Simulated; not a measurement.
CH5FOSn: geometry relaxation

- system: CH5FOSn, SMILES [CH3][SnH]([OH])[F]
- method: PBE0/def2-SVP, RKS, core potentials def2-SVP

The geometry comes from this level: PBE0-D4/def2-TZVP. Figures and captions count atoms from 1; the log counts them from 0 in places.

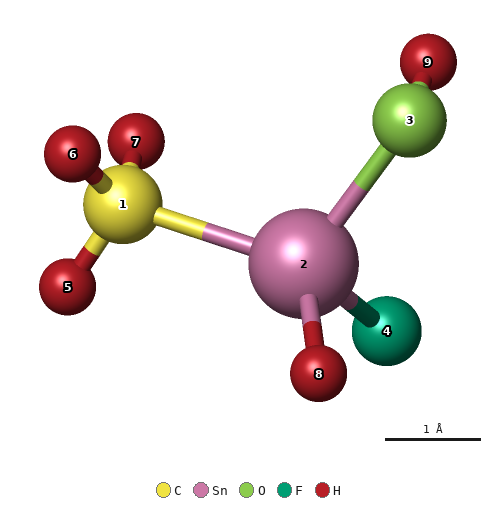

Fig. 1: The starting structure (ball-and-stick view, seen at a tilt; atoms are numbered from 1 in the order of the input). Sticks mark near contacts. Bond lengths as drawn: C–H 1.09 Å, C–Sn 2.12 Å, F–Sn 1.93 Å, H–O 0.96 Å, H–Sn 1.70 Å and O–Sn 1.95 Å.

## Input
```yaml
crystal:
  periodic: [false, false, false]
  atoms:
    - {symbol: C, position_ang: [-0.348000, 1.320900, -0.172600]}
    - {symbol: Sn, position_ang: [-0.271200, -0.757400, 0.237600]}
    - {symbol: O, position_ang: [1.527400, -1.346400, 0.725000]}
    - {symbol: F, position_ang: [-0.613200, -1.596000, -1.464600]}
    - {symbol: H, position_ang: [-1.361700, 1.603400, -0.455800]}
    - {symbol: H, position_ang: [-0.043600, 1.885400, 0.708500]}
    - {symbol: H, position_ang: [0.329800, 1.539100, -0.997600]}
    - {symbol: H, position_ang: [-1.308700, -1.477000, 1.371800]}
    - {symbol: H, position_ang: [2.177700, -1.218400, 0.030600]}
basis:
  gaussian: {orbitals: def2-SVP}
magnetization: {spin_polarized: false}
relax: {}
hamiltonian: {xc: pbe0}
```

Launch command:
```bash
dft run run.yaml --threads 1 --pin off --max-ram 3480MiB --events-out events.jsonl --progress --plain --runs-dir runs
```

## Log
```
The last accepted step is kept in runs//last_step.txt (removed where the run ends without a failure and the disk answers)
Functional definition: PBE0
  name "PBE0"
  parameter a = 0.25
  parameter kappa = 0.804
  parameter beta = 0.06672455060314922
  exchange = (1 - a)*pbe_x(kappa = kappa, mu = beta*pi^2/3) + a*exact_x
  correlation = pbe_c(beta = beta)
1085 factors; integrals over basis functions are off by at most 3.5e-4 eV
mean field evaluation 1: about -11694.4964 eV, gradient 7.0e1 eV
mean field evaluation 2: about -11680.8103 eV, gradient 1.1e2 eV
mean field evaluation 4: about -11703.9691 eV, gradient 5.1e0 eV
mean field evaluation 8: about -11704.0606 eV, gradient 6.5e-2 eV
mean field evaluation 16: about -11704.0606 eV, gradient 1.8e-5 eV
mean field -11704.06060425 eV, -430.1162939091 hartree, gradient 1.8e-5 eV, S^2 0.000000; 0 other end points of the search recorded, 0 dependent functions left out
the calculation of the forces begins
reference -11704.06063469 eV, -430.1162950275 hartree; 25, 25 occupied and 68, 68 virtual orbitals, 1085 factors
relax step   1: F+E_penalty+E_count = -11704.06060425 eV  Δ(F+E_penalty+E_count) = +0.000e0 eV  max|allowed force component| = 4.164e-1 eV/Å  Δτ_max = 0.0000 Å  (25 SCF iters, accepted)
these checks for a lower state are left out or cut short: starts, cluster_reference, orbital_swaps, neighbouring_geometries, increment
1085 factors; integrals over basis functions are off by at most 3.5e-4 eV
mean field -11704.07684608 eV, -430.1168907851 hartree, gradient 9.6e-6 eV, S^2 0.000000; 0 other end points of the search recorded, 0 dependent functions left out
the calculation of the forces begins
reference -11704.07687661 eV, -430.1168919072 hartree; 25, 25 occupied and 68, 68 virtual orbitals, 1085 factors
relax step   2: F+E_penalty+E_count = -11704.07684608 eV  Δ(F+E_penalty+E_count) = -1.624e-2 eV  max|allowed force component| = 9.957e-2 eV/Å  Δτ_max = 0.0321 Å  (31 SCF iters, accepted)
these checks for a lower state are left out or cut short: starts, cluster_reference, orbital_swaps, neighbouring_geometries, increment
1085 factors; integrals over basis functions are off by at most 3.5e-4 eV
mean field -11704.07759641 eV, -430.1169183592 hartree, gradient 9.7e-6 eV, S^2 0.000000; 0 other end points of the search recorded, 0 dependent functions left out
the calculation of the forces begins
reference -11704.07762694 eV, -430.1169194814 hartree; 25, 25 occupied and 68, 68 virtual orbitals, 1085 factors
relax step   3: F+E_penalty+E_count = -11704.07759641 eV  Δ(F+E_penalty+E_count) = -7.503e-4 eV  max|allowed force component| = 4.902e-2 eV/Å  Δτ_max = 0.0144 Å  (31 SCF iters, accepted)
these checks for a lower state are left out or cut short: starts, cluster_reference, orbital_swaps, neighbouring_geometries, increment
1085 factors; integrals over basis functions are off by at most 3.5e-4 eV
mean field evaluation 32: about -11704.0776 eV, gradient 2.8e-1 eV
mean field -11704.07783456 eV, -430.1169271110 hartree, gradient 2.6e-5 eV, S^2 0.000000; 0 other end points of the search recorded, 0 dependent functions left out
the calculation of the forces begins
reference -11704.07786509 eV, -430.1169282331 hartree; 25, 25 occupied and 68, 68 virtual orbitals, 1085 factors
relax step   4: F+E_penalty+E_count = -11704.07783456 eV  Δ(F+E_penalty+E_count) = -2.381e-4 eV  max|allowed force component| = 1.175e-2 eV/Å  Δτ_max = 0.0071 Å  (23 SCF iters, accepted)
these checks for a lower state are left out or cut short: starts, cluster_reference, orbital_swaps, neighbouring_geometries, increment
1085 factors; integrals over basis functions are off by at most 3.5e-4 eV
mean field -11704.07785676 eV, -430.1169279270 hartree, gradient 7.0e-5 eV, S^2 0.000000; 0 other end points of the search recorded, 0 dependent functions left out
the calculation of the forces begins
reference -11704.07788729 eV, -430.1169290490 hartree; 25, 25 occupied and 68, 68 virtual orbitals, 1085 factors
relax step   5: F+E_penalty+E_count = -11704.07785676 eV  Δ(F+E_penalty+E_count) = -2.220e-5 eV  max|allowed force component| = 5.923e-3 eV/Å  Δτ_max = 0.0022 Å  (21 SCF iters, accepted)
```

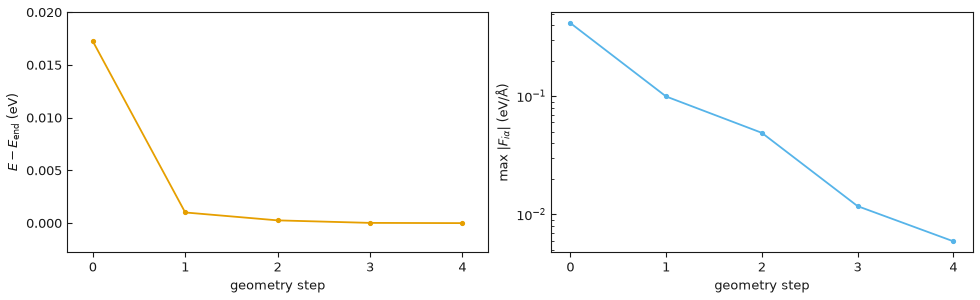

Fig. 2: Progress of the relaxation, step by step (the first geometry is step 0 here and step 1 in the log).

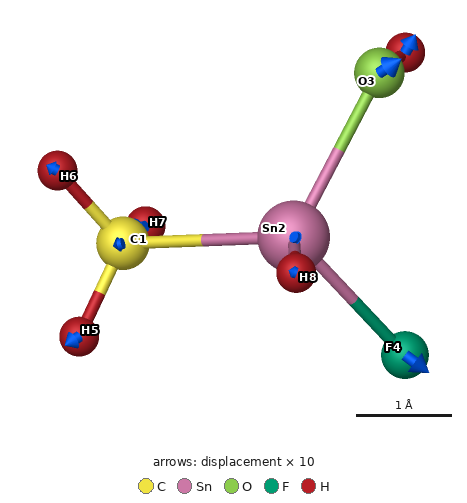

Fig. 3: The starting structure with the displacements as blue arrows, magnified 10 times (ball-and-stick view, seen at a tilt). The two geometries are laid on each other by the best rigid fit. F4 moves most after the best rigid fit: 0.032 Å. By element the largest moves are F 0.032 Å, O 0.031 Å, H 0.028 Å, C 0.012 Å, Sn 0.011 Å. Among the contacts that change: Sn2–O3 1.954 → 1.977 Å, Sn2–F4 1.928 → 1.946 Å, C1–Sn2 2.120 → 2.133 Å, C1–H5 1.090 → 1.099 Å. After 4 geometry steps the energy has fallen by 0.017 eV. The largest force component goes from 0.42 to 0.0059 eV/Å. (Atoms are counted from 1 in the order of the input.)

```
1085 factors; integrals over basis functions are off by at most 3.5e-4 eV
mean field -11704.07785676 eV, -430.1169279270 hartree, gradient 7.0e-5 eV, S^2 0.000000; 1 other end points of the search recorded, 0 dependent functions left out
the calculation of the forces begins
reference -11704.07788729 eV, -430.1169290490 hartree; 25, 25 occupied and 68, 68 virtual orbitals, 1085 factors
Total energy: -11704.07788729 eV, -430.1169290490 hartree
Atom 0 at    -0.351675     1.332240    -0.174438 Å, force     0.002365    -0.000502    -0.001301 eV/Å
Atom 1 at    -0.268648    -0.760968     0.227630 Å, force    -0.002520     0.000982    -0.003608 eV/Å
Atom 2 at     1.541296    -1.371419     0.736006 Å, force     0.005210    -0.004078     0.005923 eV/Å
Atom 3 at    -0.622039    -1.621235    -1.482225 Å, force     0.000905     0.000697     0.001279 eV/Å
Atom 4 at    -1.377356     1.613624    -0.450286 Å, force     0.002275     0.000599     0.000856 eV/Å
Atom 5 at    -0.042851     1.896063     0.716681 Å, force    -0.001399    -0.000871    -0.002469 eV/Å
Atom 6 at     0.324111     1.563994    -1.009095 Å, force    -0.002395     0.001325     0.001802 eV/Å
Atom 7 at    -1.309183    -1.469991     1.376768 Å, force    -0.001099    -0.000729     0.001020 eV/Å
Atom 8 at     2.194845    -1.228708     0.041859 Å, force    -0.003341     0.002577    -0.003503 eV/Å
Dipole moment:    -0.036336     0.605361     0.156834 e Å
```

## Trajectory as extended XYZ (Å, eV, eV/Å), 5 frames, from step=1 to step=5
```
9
Properties=species:S:1:pos:R:3:forces:R:3 step=1 energy=-11704.06060
C    -0.3480    1.3209   -0.1726   -0.0111  -0.1215   0.0595
Sn   -0.2712   -0.7574    0.2376   -0.2921   0.2265   0.1910
O     1.5274   -1.3464    0.7250    0.3351  -0.2033   0.2943
F    -0.6132   -1.5960   -1.4646   -0.0919  -0.2258  -0.4164
H    -1.3617    1.6034   -0.4558   -0.2868   0.0912  -0.0803
H    -0.0436    1.8854    0.7085    0.0815   0.1753   0.2462
H     0.3298    1.5391   -0.9976    0.1907   0.0676  -0.2371
H    -1.3087   -1.4770    1.3718   -0.0576  -0.0390   0.0846
H     2.1777   -1.2184    0.0306    0.1321   0.0291  -0.1418
9
Properties=species:S:1:pos:R:3:forces:R:3 step=2 energy=-11704.07685
C    -0.3549    1.3352   -0.1720    0.0206  -0.0996  -0.0109
Sn   -0.2698   -0.7620    0.2264   -0.0397   0.0378   0.0503
O     1.5407   -1.3687    0.7328   -0.0127  -0.0266   0.0695
F    -0.6206   -1.6203   -1.4843   -0.0049   0.0000  -0.0062
H    -1.3756    1.6201   -0.4530   -0.0788   0.0040  -0.0183
H    -0.0465    1.9042    0.7131    0.0243   0.0146   0.0755
H     0.3231    1.5582   -1.0044    0.0443   0.0294  -0.0609
H    -1.3074   -1.4759    1.3812    0.0313   0.0203  -0.0434
H     2.1995   -1.2372    0.0431    0.0156   0.0202  -0.0556
9
Properties=species:S:1:pos:R:3:forces:R:3 step=3 energy=-11704.07760
C    -0.3515    1.3332   -0.1773   -0.0008  -0.0105   0.0196
Sn   -0.2692   -0.7601    0.2294    0.0198   0.0023  -0.0490
O     1.5414   -1.3695    0.7373   -0.0067  -0.0099   0.0226
F    -0.6230   -1.6187   -1.4818    0.0022  -0.0015   0.0129
H    -1.3781    1.6131   -0.4513    0.0025   0.0062   0.0041
H    -0.0431    1.8924    0.7168   -0.0058   0.0177  -0.0076
H     0.3234    1.5707   -1.0114   -0.0047  -0.0215   0.0118
H    -1.3078   -1.4730    1.3780   -0.0009   0.0076   0.0015
H     2.1963   -1.2345    0.0432   -0.0056   0.0096  -0.0160
9
Properties=species:S:1:pos:R:3:forces:R:3 step=4 energy=-11704.07784
C    -0.3520    1.3326   -0.1745    0.0043  -0.0001  -0.0022
Sn   -0.2686   -0.7606    0.2276   -0.0005   0.0017  -0.0118
O     1.5413   -1.3706    0.7362    0.0066  -0.0069   0.0098
F    -0.6225   -1.6208   -1.4824    0.0024   0.0022   0.0046
H    -1.3778    1.6135   -0.4506    0.0061   0.0014   0.0018
H    -0.0434    1.8963    0.7170   -0.0032  -0.0017  -0.0070
H     0.3242    1.5640   -1.0091   -0.0061   0.0021   0.0059
H    -1.3082   -1.4700    1.3765   -0.0055  -0.0031   0.0055
H     2.1955   -1.2308    0.0421   -0.0041   0.0045  -0.0067
9
Properties=species:S:1:pos:R:3:forces:R:3 step=5 energy=-11704.07786
C    -0.3517    1.3322   -0.1744    0.0024  -0.0005  -0.0013
Sn   -0.2686   -0.7610    0.2276   -0.0025   0.0010  -0.0036
O     1.5413   -1.3714    0.7360    0.0052  -0.0041   0.0059
F    -0.6220   -1.6212   -1.4822    0.0009   0.0007   0.0013
H    -1.3774    1.6136   -0.4503    0.0023   0.0006   0.0009
H    -0.0429    1.8961    0.7167   -0.0014  -0.0009  -0.0025
H     0.3241    1.5640   -1.0091   -0.0024   0.0013   0.0018
H    -1.3092   -1.4700    1.3768   -0.0011  -0.0007   0.0010
H     2.1948   -1.2287    0.0419   -0.0033   0.0026  -0.0035
```

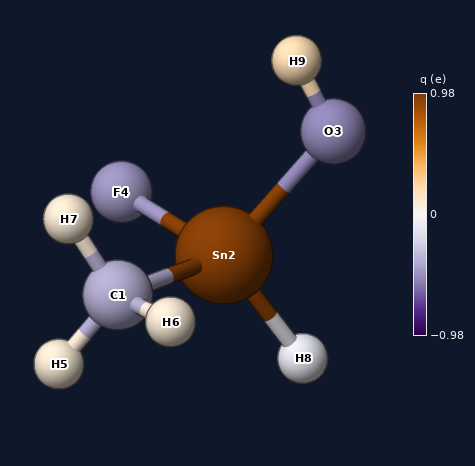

Fig. 4: Mulliken charges, as the colour of each atom (ball-and-stick view, seen at a tilt; atoms are numbered from 1 in the order of the input). By element: C −0.37, Sn +0.93, O −0.50, F −0.45 and H −0.09 to +0.19 e.

## Summary

```csv
quantity,value
outcome,converged
total energy,−430.116929 hartree
basis functions,93
largest force,0.009 eV/Å
SCF solution under orbital rotations,stable
dipole moment,3.01 D
hardware,"1 thread of Intel Xeon (Sapphire Rapids), 32 GiB of memory available, shared host"
wall time,21 s
peak memory,0.22 GiB
```
